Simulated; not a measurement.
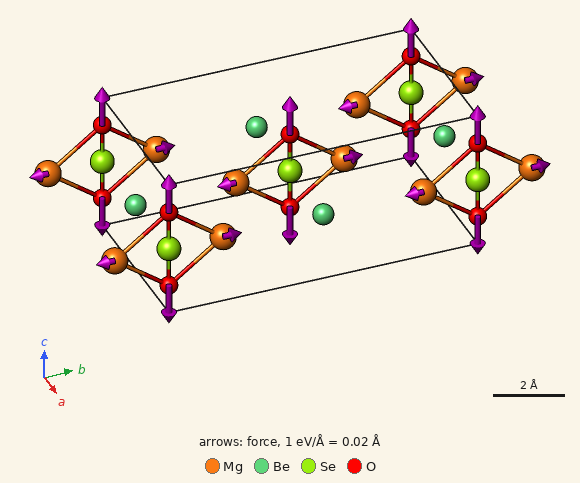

Starting geometry of crystalline Mg₂BeSeO₂ (a generated structure, set up in Cmmm) (coarse preliminary run) with the computed forces as purple arrows. The picture is a ball-and-stick view of the conventional cell (2 times the calculation's cell), seen from a free direction. Lengths and directions refer to the drawn axes.

Level of theory: DFT PBE, scalar-relativistic, plane waves, PAW.

Input file:
```yaml
crystal:
  lattice:
    - [2.46928516, -4.72462892, 0.0]
    - [2.46928516, 4.72462892, 0.0]
    - [0.0, 0.0, 4.28975962]
  atoms:
    - { symbol: Mg, position: [0.17555395, 0.82444605, 0.5] }
    - { symbol: Mg, position: [0.82444605, 0.17555395, 0.5] }
    - { symbol: Be, position: [0.5, 0.5, 0.5] }
    - { symbol: Se, position: [0.0, 0.0, 0.5] }
    - { symbol: O, position: [0.0, 0.0, 0.21439076] }
    - { symbol: O, position: [0.0, 0.0, 0.78560924] }
basis:
  ecutwfc: 420
kpoints:
  mp_grid: { grid: [4, 4, 4] }
hamiltonian:
  xc: pbe
scf:
  occupations: { method: gaussian, width: 0.1 }
  lower_state_search: "off"
output:
  forces: true
  stress: true
  eigenvalues: true
relax:
  adjacent_minimum: "off"
  f_tol: 0.04
  max_steps: 70
  cell: { stress_tol: 0.4 }
```

Run as
```bash
dft run input.yaml --threads 1 --pin off --max-ram 2560MiB --backend cpu --events-out ev --progress --plain --runs-dir out
```

### What follows when this structure is relaxed?

It isn't relaxed: the largest force vector, on O atoms, is 64.51 eV/Å. The final displacements have little in common with the starting forces (cosine between the two patterns 0.25). The largest moves relative to the cell, 0.78 Å, are those of Mg1 and Mg2. Mg1 goes along −b. Largest moves by element: Mg 0.78 Å, O 0.14 Å. Be and Se stay in place. Cell: a 4.939 → 6.068 Å (+22.9 %), b 9.449 → 10.153 Å (+7.4 %), c 4.290 → 6.725 Å (+56.8 %). Volume +107.0 %. Among the contacts that change: O5–O6 1.839 → 3.159 Å, Mg1–O5 2.062 → 3.118 Å, Mg1–Se4 1.659 → 2.558 Å, Se4–O5 1.225 → 1.783 Å. The space group stays Cmmm (No. 65). Over 21 accepted moves (26 points after the start) the energy falls by 6815 meV per atom. The largest force component goes from 65 to 0.024 eV/Å. Pressure: 148.41 GPa at the start and 0.12 GPa at the end. The line search rejected the trial steps at points 10, 12 of the run, counted from 0. At 3 points the geometry stayed and the basis and grid were re-selected for the new cell (energy shift of 85.6 meV per atom at most each time). Cost: 2.8 min on 1 thread of AMD EPYC 7R43 64-Core Processor (Zen 3) (shared host), peak memory 0.53 GiB.
